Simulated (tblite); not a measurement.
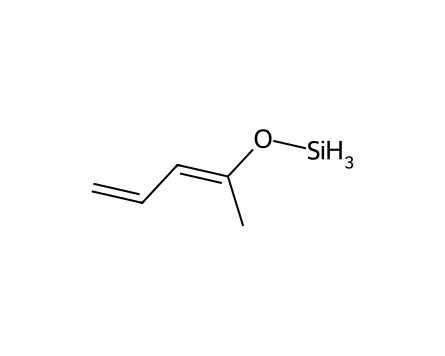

Simulated data, not a measurement (program: tblite).

Skeletal drawing of a molecule.

Transcribe the drawing into SMILES.

Answer. C=C/C=C(\C)O[SiH3]

Give the formula, hydrogens included.

Answer. C5H10OSi.

Time and hardware: the GFN2-xTB harmonic vibrations run behind this (17 atoms in its input) took 0.46 s on one thread of Arm Neoverse V2, with a peak memory of 0.18 GiB. The host was shared, so the time is rough.
